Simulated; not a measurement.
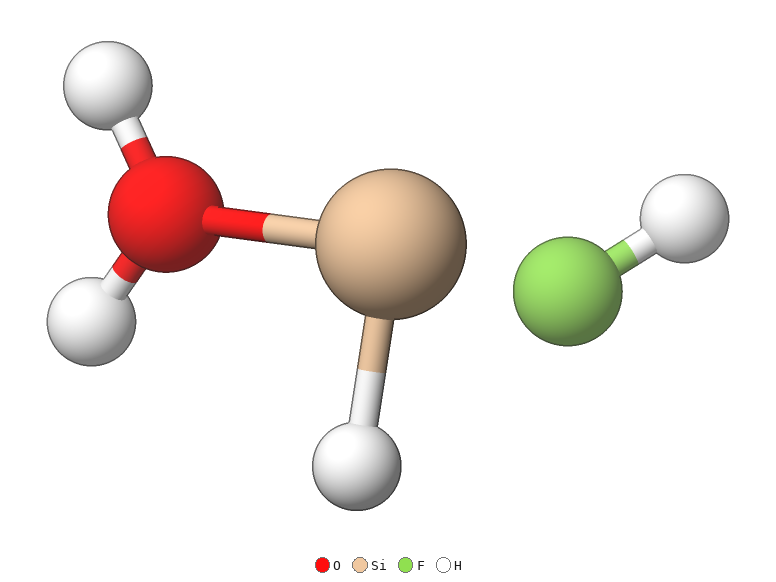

Charge +1, singlet. The geometry was computed by an optimisation with PBE0-D4/def2-TZVP. No frequency run is at hand to confirm it as a minimum. Properties computed with RKS B3LYP-D4/def2-TZVPP.

What is the dispersion correction?

Answer. −11.6 kJ/mol.

Run time: the B3LYP-D4/def2-TZVPP run behind this (7 atoms in its input) took 2.4 s of wall time on 2 threads of Arm Neoverse V1. The host was shared, and the program was a development build.
